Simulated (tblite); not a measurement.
Geometry relaxation of C5H9Si (charge +1) (part 1 of 2)

System: C5H9Si, charge +1, SMILES CC#C[Si+](C)C.
Method: GFN2-xTB geometry optimisation, gas phase (tblite 0.8.0).

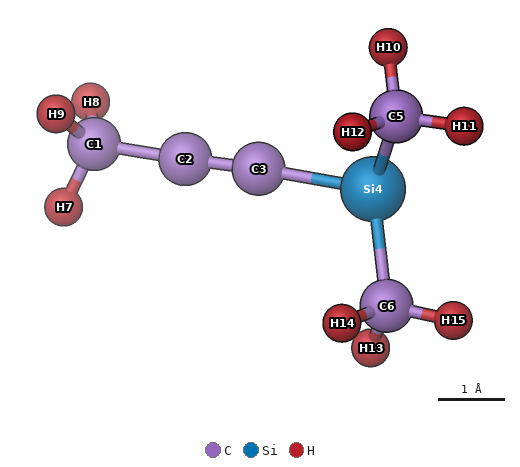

Fig. 1: The structure as given in the input (ball-and-stick view, seen at a tilt; atoms are numbered from 1 in the order of the input). Bond lengths as drawn: C–C 1.19 to 1.48 Å, C–H 1.08 to 1.11 Å and C–Si 1.86 to 1.92 Å.

**The input**
```
{"job": {"kind": "relax", "xc": "GFN2-xTB", "basis": "xTB"}, "charge": 1, "multiplicity": 1}
C      3.694400    -0.022400    -0.159700
C      2.216700    -0.008500    -0.116600
C      1.026000    -0.024700    -0.039700
Si    -0.833900     0.015700     0.014100
C     -1.378800    -0.819700     1.649100
C     -1.426700     1.785000    -0.023500
H      4.058300     0.948700    -0.551300
H      4.060100    -0.806200    -0.810800
H      4.126200    -0.181700     0.841900
H     -1.034000    -1.860900     1.691600
H     -2.481300    -0.823400     1.712400
H     -0.977200    -0.286500     2.508800
H     -1.086200     2.287200    -0.918900
H     -1.014600     2.351500     0.834100
H     -2.523400     1.854100     0.016500
```

The first line tells a small driver script what to run in tblite; the rest is the geometry in Å.

Hardware: 1 CPU thread, shared host.

Launched with:
```bash
OMP_NUM_THREADS=1 python <driver script> task.json out
```

**Log**
```
step      E/eV     max force
  0    -449.06719    3.798
  1    -449.07605    6.404
  2    -449.38411    1.860
  3    -449.51461    1.756
  4    -449.59445    1.361
  5    -449.63201    0.481
  6    -449.64900    0.498
  7    -449.67877    0.587
  8    -449.70214    0.555
  9    -449.73205    0.415
 10    -449.76001    0.402
 11    -449.78659    0.638
 12    -449.80590    0.546
 13    -449.81914    0.294
 14    -449.82966    0.256
 15    -449.83980    0.427
 16    -449.84999    0.512
 17    -449.85938    0.440
 18    -449.86684    0.260
 19    -449.87279    0.203
 20    -449.87846    0.203
 21    -449.88420    0.176
 22    -449.88904    0.211
 23    -449.89295    0.217
 24    -449.89713    0.211
 25    -449.90331    0.222
 26    -449.91236    0.265
 27    -449.92289    0.359
 28    -449.93324    0.364
 29    -449.94039    0.585
 30    -449.94557    0.161
 31    -449.94814    0.097
 32    -449.95006    0.108
 33    -449.95112    0.107
 34    -449.95307    0.098
 35    -449.95446    0.068
 36    -449.95527    0.054
 37    -449.95578    0.047
 38    -449.95630    0.043
 39    -449.95674    0.032
 40    -449.95694    0.018
 41    -449.95699    0.013
 42    -449.95701    0.012
 43    -449.95702    0.006
```

**Trajectory as extended XYZ (Å, eV, eV/Å), 31 of the 44 frames kept, from step=0 to step=43**
```
15
Properties=species:S:1:pos:R:3:forces:R:3 step=0 energy=-449.06719
C     3.6944   -0.0224   -0.1597   -1.0330   0.7350   0.3060
C     2.2167   -0.0085   -0.1166    3.7840  -0.2300  -0.2260
C     1.0260   -0.0247   -0.0397   -2.9110  -0.3030  -0.5080
Si   -0.8339    0.0157    0.0141    1.9330   0.5600   2.4390
C    -1.3788   -0.8197    1.6491   -0.6850  -0.7080  -0.9180
C    -1.4267    1.7850   -0.0235   -0.6420   0.4530  -0.2530
H     4.0583    0.9487   -0.5513   -0.2650  -0.4720   0.2370
H     4.0601   -0.8062   -0.8108   -0.1670  -0.1780  -0.1270
H     4.1262   -0.1817    0.8419   -0.3540   0.0870  -0.3350
H    -1.0340   -1.8609    1.6916   -0.1450   0.2400   0.1600
H    -2.4813   -0.8234    1.7124    0.4380  -0.0780   0.1900
H    -0.9772   -0.2865    2.5088    0.0030   0.0210  -0.3020
H    -1.0862    2.2872   -0.9189   -0.0490   0.2920  -0.2230
H    -1.0146    2.3515    0.8341   -0.2030  -0.5480  -0.4280
H    -2.5234    1.8541    0.0165    0.2940   0.1280  -0.0110
15
Properties=species:S:1:pos:R:3:forces:R:3 step=1 energy=-449.07605
C     3.6796   -0.0119   -0.1553    0.6770   0.0320  -0.0530
C     2.2707   -0.0118   -0.1198   -6.0050  -0.2700   0.2520
C     0.9844   -0.0291   -0.0470    6.3400  -0.2080  -0.8800
Si   -0.8063    0.0237    0.0490    0.4230   0.8420   1.8990
C    -1.3886   -0.8298    1.6360   -0.1630  -0.2370  -0.1870
C    -1.4359    1.7915   -0.0271   -0.1340   0.1080  -0.2830
H     4.0545    0.9420   -0.5479   -0.1000  -0.1120   0.1020
H     4.0577   -0.8087   -0.8127   -0.2190   0.1130   0.1040
H     4.1212   -0.1804    0.8371   -0.2350   0.0740  -0.1570
H    -1.0361   -1.8574    1.6939   -0.0950  -0.0420   0.1150
H    -2.4750   -0.8245    1.7151    0.0170  -0.0990   0.1320
H    -0.9771   -0.2862    2.5045   -0.1750  -0.2050  -0.5570
H    -1.0869    2.2913   -0.9221   -0.0830   0.2250  -0.1790
H    -1.0175    2.3436    0.8280   -0.1780  -0.3470  -0.2890
H    -2.5192    1.8560    0.0163   -0.0710   0.1260  -0.0190
15
Properties=species:S:1:pos:R:3:forces:R:3 step=3 energy=-449.51461
C     3.6734   -0.0085   -0.1555    0.0400  -0.2160  -0.1350
C     2.2409   -0.0204   -0.1195    1.7530  -0.0640  -0.0790
C     1.0402   -0.0396   -0.0734   -1.2790  -0.2090  -0.3070
Si   -0.7613    0.0577    0.1269    0.6510   0.7680   0.7350
C    -1.3970   -0.8421    1.6261    0.0240  -0.0970   0.2750
C    -1.4424    1.7967   -0.0390    0.0920  -0.0810  -0.1910
H     4.0483    0.9364   -0.5432   -0.0990   0.1060   0.0030
H     4.0476   -0.8054   -0.8097   -0.1970   0.0780   0.0530
H     4.1096   -0.1771    0.8304   -0.2000   0.0450   0.0390
H    -1.0400   -1.8594    1.6990   -0.0330  -0.2980   0.0590
H    -2.4740   -0.8286    1.7207   -0.2480  -0.1010   0.0260
H    -0.9834   -0.2937    2.4840   -0.1440  -0.1900  -0.1740
H    -1.0903    2.3012   -0.9303   -0.0820   0.1470  -0.1820
H    -1.0247    2.3298    0.8162   -0.1040   0.0660  -0.0570
H    -2.5215    1.8611    0.0154   -0.1760   0.0460  -0.0650
15
Properties=species:S:1:pos:R:3:forces:R:3 step=4 energy=-449.59445
C     3.6730   -0.0105   -0.1580    0.1750  -0.0890  -0.0730
C     2.2514   -0.0257   -0.1205    1.3590  -0.0220  -0.0640
C     1.0499   -0.0482   -0.0917   -1.0600  -0.1560  -0.2090
Si   -0.7298    0.0875    0.1764    0.2740   0.4750   0.2030
C    -1.4008   -0.8498    1.6264   -0.0290  -0.1240   0.2350
C    -1.4440    1.7978   -0.0479    0.0360   0.0300  -0.0790
H     4.0437    0.9356   -0.5409   -0.0470   0.1620  -0.0440
H     4.0395   -0.8027   -0.8075   -0.0360  -0.1060  -0.1030
H     4.1006   -0.1747    0.8280   -0.0970   0.0060   0.1520
H    -1.0425   -1.8657    1.7024   -0.0260  -0.3070   0.0160
H    -2.4779   -0.8324    1.7237   -0.2280  -0.0960  -0.0370
H    -0.9888   -0.3004    2.4716   -0.0670  -0.1050   0.2390
H    -1.0933    2.3085   -0.9374   -0.0810   0.0730  -0.1510
H    -1.0300    2.3247    0.8097   -0.0920   0.2850   0.0130
H    -2.5255    1.8643    0.0137   -0.0810  -0.0250  -0.0990
15
Properties=species:S:1:pos:R:3:forces:R:3 step=6 energy=-449.64900
C     3.6843   -0.0134   -0.1621    0.1840   0.0130  -0.0130
C     2.2712   -0.0319   -0.1227   -0.2160  -0.0130  -0.0550
C     1.0574   -0.0619   -0.1185    0.2770  -0.0570  -0.1040
Si   -0.6961    0.1282    0.2286   -0.0900  -0.0690  -0.0570
C    -1.4060   -0.8619    1.6336    0.0060  -0.0210   0.1070
C    -1.4457    1.8044   -0.0574   -0.0090   0.2190   0.0810
H     4.0387    0.9417   -0.5410    0.0410   0.0910  -0.0500
H     4.0336   -0.8074   -0.8121    0.1410  -0.1520  -0.1430
H     4.0902   -0.1729    0.8330    0.0390  -0.0200   0.1210
H    -1.0465   -1.8830    1.7056   -0.0730  -0.1070  -0.0380
H    -2.4890   -0.8401    1.7241   -0.0290  -0.0880  -0.0910
H    -0.9965   -0.3112    2.4759   -0.0880  -0.1550   0.4650
H    -1.0998    2.3173   -0.9499   -0.0750  -0.0040  -0.0830
H    -1.0397    2.3350    0.8036   -0.1300   0.4460  -0.0220
H    -2.5307    1.8652    0.0073    0.0230  -0.0820  -0.1180
15
Properties=species:S:1:pos:R:3:forces:R:3 step=7 energy=-449.67877
C     3.6993   -0.0156   -0.1656   -0.0160   0.0080  -0.0040
C     2.2825   -0.0356   -0.1267   -0.5810  -0.0230  -0.0810
C     1.0643   -0.0722   -0.1375    0.5470   0.0230   0.0080
Si   -0.6815    0.1490    0.2529   -0.0980  -0.2660  -0.0450
C    -1.4079   -0.8690    1.6441    0.0430   0.0530   0.0670
C    -1.4462    1.8170   -0.0593    0.0240   0.1680   0.1320
H     4.0377    0.9503   -0.5438    0.0820  -0.0850  -0.0010
H     4.0363   -0.8168   -0.8212    0.1830   0.0100  -0.0070
H     4.0860   -0.1728    0.8422    0.0840  -0.0120  -0.0680
H    -1.0517   -1.8989    1.7057   -0.1130   0.1240  -0.0590
H    -2.4982   -0.8485    1.7201    0.1780  -0.0690  -0.0960
H    -1.0046   -0.3241    2.4995   -0.1680  -0.2700   0.3540
H    -1.1068    2.3220   -0.9607   -0.0600  -0.0330  -0.0200
H    -1.0506    2.3614    0.8000   -0.1580   0.4520  -0.0820
H    -2.5332    1.8619   -0.0017    0.0530  -0.0790  -0.0980
15
Properties=species:S:1:pos:R:3:forces:R:3 step=9 energy=-449.73205
C     3.7216   -0.0209   -0.1724   -0.3120  -0.0280  -0.0220
C     2.2946   -0.0420   -0.1403   -0.2490  -0.0450  -0.0970
C     1.0775   -0.0865   -0.1636    0.1030   0.1160   0.1700
Si   -0.6664    0.1657    0.2788    0.0550  -0.1080   0.1390
C    -1.4062   -0.8756    1.6695    0.0730   0.1020  -0.0290
C    -1.4429    1.8456   -0.0528    0.0680  -0.0940   0.0670
H     4.0424    0.9589   -0.5489    0.1070  -0.3210   0.0690
H     4.0545   -0.8306   -0.8358    0.1530   0.2800   0.2270
H     4.0859   -0.1738    0.8524    0.0840   0.0020  -0.3530
H    -1.0671   -1.9182    1.7011   -0.0670   0.3010  -0.0510
H    -2.5030   -0.8666    1.7060    0.2920   0.0090  -0.0500
H    -1.0298   -0.3644    2.5663   -0.2300  -0.3450   0.0220
H    -1.1224    2.3260   -0.9788   -0.0040  -0.0810   0.1050
H    -1.0793    2.4404    0.7898   -0.1690   0.2580  -0.1850
H    -2.5340    1.8502   -0.0233    0.0960  -0.0440  -0.0110
15
Properties=species:S:1:pos:R:3:forces:R:3 step=10 energy=-449.76001
C     3.7257   -0.0240   -0.1763   -0.3050  -0.0460  -0.0420
C     2.2972   -0.0461   -0.1501    0.1050  -0.0450  -0.0750
C     1.0831   -0.0906   -0.1716   -0.3190   0.1250   0.2110
Si   -0.6595    0.1696    0.2917    0.1190   0.1120   0.2250
C    -1.4033   -0.8761    1.6822    0.0720   0.0970  -0.0620
C    -1.4395    1.8586   -0.0469    0.0620  -0.1860   0.0100
H     4.0480    0.9556   -0.5501    0.1000  -0.2970   0.0560
H     4.0688   -0.8315   -0.8384    0.1140   0.2900   0.2420
H     4.0887   -0.1745    0.8494    0.0610  -0.0070  -0.3490
H    -1.0767   -1.9207    1.6971    0.0190   0.2260  -0.0480
H    -2.4981   -0.8757    1.6969    0.1850   0.0640  -0.0280
H    -1.0484   -0.3939    2.6041   -0.1980  -0.2890  -0.1060
H    -1.1306    2.3254   -0.9853    0.0450  -0.1050   0.1370
H    -1.0984    2.4897    0.7804   -0.1530   0.0950  -0.2160
H    -2.5315    1.8425   -0.0351    0.0950  -0.0340   0.0440
15
Properties=species:S:1:pos:R:3:forces:R:3 step=11 energy=-449.78659
C     3.7238   -0.0272   -0.1806   -0.1860  -0.0470  -0.0560
C     2.2977   -0.0510   -0.1604    0.3190  -0.0360  -0.0420
C     1.0858   -0.0920   -0.1753   -0.5850   0.1180   0.2260
Si   -0.6502    0.1760    0.3100    0.1150   0.3070   0.2450
C    -1.3997   -0.8751    1.6918    0.0550   0.0750  -0.0660
C    -1.4357    1.8674   -0.0414    0.0380  -0.1930  -0.0230
H     4.0551    0.9466   -0.5501    0.0800  -0.1530   0.0020
H     4.0844   -0.8270   -0.8362    0.0820   0.1730   0.1500
H     4.0923   -0.1754    0.8397    0.0340  -0.0300  -0.2110
H    -1.0851   -1.9186    1.6925    0.1240   0.0660  -0.0640
H    -2.4899   -0.8828    1.6879    0.0040   0.1140  -0.0290
H    -1.0695   -0.4268    2.6368   -0.1250  -0.1740  -0.1320
H    -1.1371    2.3228   -0.9886    0.1020  -0.1270   0.1160
H    -1.1194    2.5365    0.7668   -0.1170  -0.0500  -0.2040
H    -2.5270    1.8347   -0.0449    0.0580  -0.0430   0.0880
15
Properties=species:S:1:pos:R:3:forces:R:3 step=13 energy=-449.81914
C     3.7145   -0.0318   -0.1883    0.0640  -0.0030  -0.0420
C     2.2950   -0.0596   -0.1737    0.0370  -0.0040   0.0090
C     1.0806   -0.0882   -0.1710   -0.1830   0.1080   0.2030
Si   -0.6306    0.2034    0.3541   -0.0470   0.2530   0.1310
C    -1.3949   -0.8725    1.6977   -0.0430  -0.0300  -0.0210
C    -1.4313    1.8702   -0.0373   -0.0500  -0.0120  -0.0240
H     4.0665    0.9301   -0.5506    0.0200   0.1090  -0.0930
H     4.1060   -0.8158   -0.8285    0.0600  -0.1230  -0.1000
H     4.0968   -0.1781    0.8198   -0.0060  -0.0630   0.0880
H    -1.0875   -1.9140    1.6832    0.1970  -0.0780  -0.1330
H    -2.4813   -0.8846    1.6760   -0.1470   0.1350  -0.0780
H    -1.1000   -0.4730    2.6669    0.0070   0.0200   0.0400
H    -1.1384    2.3137   -0.9886    0.1590  -0.1490  -0.0150
H    -1.1501    2.5852    0.7397   -0.0280  -0.0720  -0.0480
H    -2.5199    1.8233   -0.0515   -0.0390  -0.0920   0.0840
15
Properties=species:S:1:pos:R:3:forces:R:3 step=14 energy=-449.82966
C     3.7126   -0.0336   -0.1923    0.1190   0.0000  -0.0360
C     2.2934   -0.0633   -0.1781   -0.1280   0.0190   0.0280
C     1.0766   -0.0845   -0.1653    0.1310   0.1120   0.1890
Si   -0.6227    0.2222    0.3773   -0.1040   0.0740   0.0830
C    -1.3946   -0.8728    1.6989   -0.0730  -0.0560   0.0320
C    -1.4312    1.8707   -0.0371   -0.0890   0.0940  -0.0120
H     4.0708    0.9268   -0.5531   -0.0200   0.1230  -0.0960
H     4.1147   -0.8147   -0.8280    0.0300  -0.1620  -0.1400
H     4.0976   -0.1806    0.8145   -0.0320  -0.0580   0.1180
H    -1.0831   -1.9146    1.6766    0.1630  -0.0290  -0.1570
H    -2.4822   -0.8818    1.6700   -0.1000   0.1090  -0.0900
H    -1.1111   -0.4894    2.6772    0.0220   0.0420   0.0690
H    -1.1348    2.3070   -0.9893    0.1490  -0.1480  -0.0670
H    -1.1622    2.5998    0.7281    0.0010  -0.0210   0.0240
H    -2.5186    1.8170   -0.0515   -0.0710  -0.0990   0.0550
15
Properties=species:S:1:pos:R:3:forces:R:3 step=16 energy=-449.84999
C     3.7154   -0.0385   -0.2031    0.0990  -0.0260  -0.0270
C     2.2906   -0.0684   -0.1854   -0.1370   0.0650   0.0700
C     1.0717   -0.0690   -0.1400    0.4710   0.1160   0.1630
Si   -0.6143    0.2594    0.4252   -0.0700  -0.2090   0.0190
C    -1.3976   -0.8757    1.7057   -0.0570  -0.0270   0.0850
C    -1.4358    1.8779   -0.0366   -0.0700   0.1260   0.0190
H     4.0778    0.9257   -0.5634   -0.0990  -0.0110  -0.0370
H     4.1336   -0.8204   -0.8343   -0.0860  -0.0660  -0.0820
H     4.0972   -0.1890    0.8091   -0.0830  -0.0150   0.0010
H    -1.0656   -1.9151    1.6530    0.0130   0.1200  -0.1370
H    -2.4882   -0.8703    1.6519    0.0480  -0.0070  -0.0540
H    -1.1331   -0.5215    2.7029   -0.0030   0.0080   0.0120
H    -1.1189    2.2835   -0.9950    0.0490  -0.1120  -0.0920
H    -1.1866    2.6314    0.7071    0.0150   0.0740   0.0940
H    -2.5207    1.7982   -0.0493   -0.0900  -0.0370  -0.0330
15
Properties=species:S:1:pos:R:3:forces:R:3 step=17 energy=-449.85938
C     3.7189   -0.0417   -0.2090    0.0460  -0.0350  -0.0200
C     2.2911   -0.0685   -0.1868   -0.0100   0.0710   0.0830
C     1.0738   -0.0569   -0.1199    0.3980   0.1110   0.1520
Si   -0.6150    0.2707    0.4443    0.0190  -0.1870  -0.0080
C    -1.4002   -0.8770    1.7111   -0.0210   0.0110   0.0470
C    -1.4398    1.8836   -0.0354   -0.0180   0.0360   0.0260
H     4.0789    0.9255   -0.5701   -0.1050  -0.0800  -0.0060
H     4.1408   -0.8254   -0.8399   -0.1380   0.0000  -0.0370
H     4.0954   -0.1939    0.8070   -0.0780   0.0070  -0.0670
H    -1.0553   -1.9120    1.6370   -0.0660   0.1410  -0.0890
H    -2.4905   -0.8636    1.6414    0.0780  -0.0760  -0.0110
H    -1.1428   -0.5354    2.7154   -0.0200  -0.0160  -0.0180
H    -1.1086    2.2677   -0.9993   -0.0310  -0.0830  -0.0460
H    -1.1971    2.6473    0.7002    0.0020   0.0750   0.0700
H    -2.5241    1.7877   -0.0481   -0.0570   0.0250  -0.0760
15
Properties=species:S:1:pos:R:3:forces:R:3 step=19 energy=-449.87279
C     3.7246   -0.0474   -0.2174   -0.0130  -0.0240  -0.0080
C     2.2979   -0.0637   -0.1833    0.1850   0.0430   0.0720
C     1.0870   -0.0331   -0.0811   -0.0250   0.0900   0.1380
Si   -0.6163    0.2753    0.4621    0.1500   0.0580  -0.0230
C    -1.4040   -0.8764    1.7184    0.0400   0.0720  -0.0570
C    -1.4453    1.8895   -0.0320    0.0510  -0.1130   0.0300
H     4.0750    0.9214   -0.5795   -0.0270  -0.0630  -0.0070
H     4.1420   -0.8322   -0.8494   -0.1400   0.0120  -0.0250
H     4.0902   -0.2003    0.8012    0.0160   0.0120  -0.0570
H    -1.0444   -1.9006    1.6116   -0.1100   0.0170   0.0000
H    -2.4905   -0.8584    1.6278    0.0090  -0.1330   0.0440
H    -1.1547   -0.5513    2.7292   -0.0250  -0.0280  -0.0200
H    -1.0966    2.2416   -1.0050   -0.1260  -0.0230   0.0510
H    -1.2090    2.6676    0.6952   -0.0290  -0.0170  -0.0380
H    -2.5306    1.7764   -0.0499    0.0430   0.0980  -0.1000
15
Properties=species:S:1:pos:R:3:forces:R:3 step=20 energy=-449.87846
C     3.7269   -0.0504   -0.2211   -0.0050  -0.0090   0.0000
C     2.3039   -0.0604   -0.1795    0.1420   0.0270   0.0640
C     1.0960   -0.0206   -0.0613   -0.1490   0.0720   0.1180
Si   -0.6120    0.2781    0.4701    0.1220   0.1510  -0.0050
C    -1.4048   -0.8745    1.7199    0.0460   0.0690  -0.0790
C    -1.4465    1.8894   -0.0298    0.0500  -0.1140   0.0200
H     4.0721    0.9175   -0.5835    0.0360  -0.0040  -0.0300
H     4.1379   -0.8348   -0.8543   -0.1030  -0.0280  -0.0500
H     4.0880   -0.2025    0.7969    0.0860  -0.0020  -0.0050
H    -1.0434   -1.8947    1.6008   -0.0910  -0.0540   0.0280
H    -2.4897   -0.8604    1.6235   -0.0290  -0.1170   0.0460
H    -1.1604   -0.5588    2.7340   -0.0170  -0.0220  -0.0120
H    -1.0953    2.2301   -1.0064   -0.1270   0.0050   0.0670
H    -1.2148    2.6756    0.6924   -0.0320  -0.0640  -0.0790
H    -2.5324    1.7746   -0.0538    0.0740   0.0920  -0.0830
15
Properties=species:S:1:pos:R:3:forces:R:3 step=22 energy=-449.88904
C     3.7324   -0.0569   -0.2293    0.0350   0.0210   0.0150
C     2.3164   -0.0533   -0.1682   -0.1150   0.0250   0.0740
C     1.1136    0.0086   -0.0159   -0.0520   0.0300   0.0430
Si   -0.5950    0.2975    0.4972   -0.0860   0.1090   0.0510
C    -1.4054   -0.8691    1.7190    0.0000  -0.0250  -0.0370
C    -1.4476    1.8855   -0.0258   -0.0080   0.0080  -0.0300
H     4.0694    0.9100   -0.5942    0.1320   0.0570  -0.0590
H     4.1248   -0.8428   -0.8678   -0.0330  -0.0770  -0.0700
H     4.0889   -0.2077    0.7879    0.2050  -0.0290   0.0410
H    -1.0454   -1.8865    1.5794   -0.0360  -0.0880   0.0490
H    -2.4899   -0.8700    1.6160   -0.0260  -0.0360   0.0120
H    -1.1750   -0.5783    2.7434    0.0020  -0.0130  -0.0080
H    -1.0987    2.2068   -1.0074   -0.0560   0.0600   0.0080
H    -1.2304    2.6899    0.6797   -0.0060  -0.0530  -0.0670
H    -2.5325    1.7744   -0.0660    0.0440   0.0090  -0.0220
```

Run time: the GFN2-xTB geometry optimisation behind this (15 atoms in its input) needed 0.42 s of wall time on one thread of Intel Xeon Platinum 8259CL. The machine was shared with other jobs, which can slow a run.
